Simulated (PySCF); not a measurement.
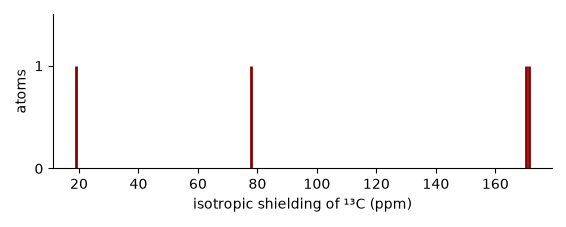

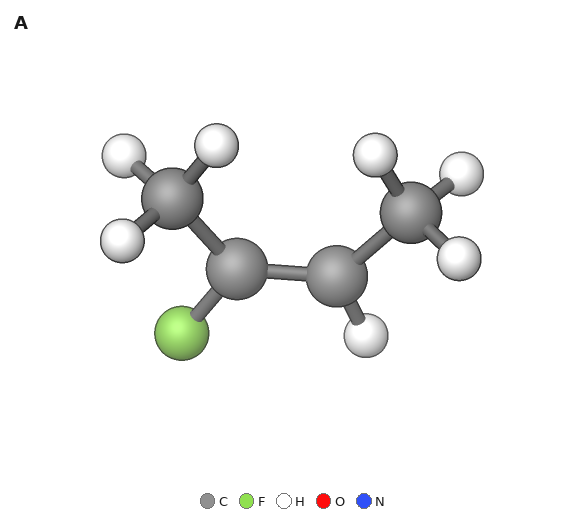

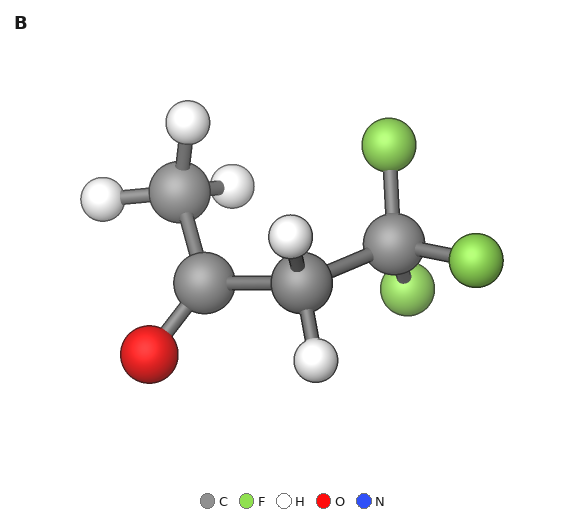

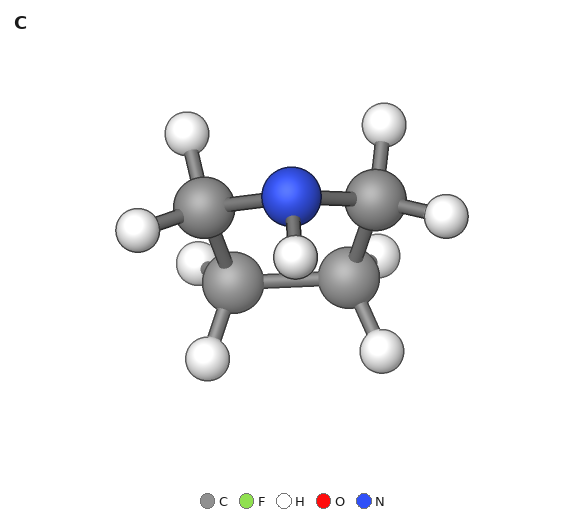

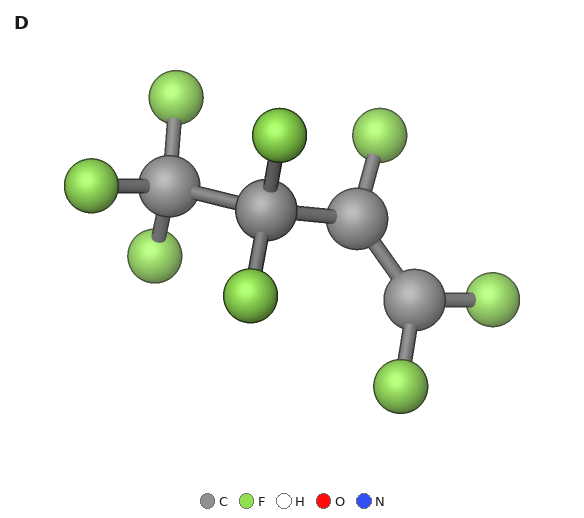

The sticks are computed shieldings of one of the molecules, for one fixed geometry (PBE0-D3(BJ)/def2-SVP) with near-equal lines merged to their mean. Low shielding means a high chemical shift. Method: GIAO PBE0/pcSseg-1 NMR shielding, non-relativistic, IEF-PCM chloroform (PySCF 2.14.0).

> Match the spectrum to a structure.

A, `C/C=C(\C)F`. Its 4 C atoms give lines at 18.9, 77.9, 170.3, 171.3 ppm.

Time and hardware: 4 timed runs behind this (PBE0/pcSseg-1 NMR shielding; inputs of 12 to 14 atoms) took 24 to 90 s of wall time each, on one thread (processor not recorded).
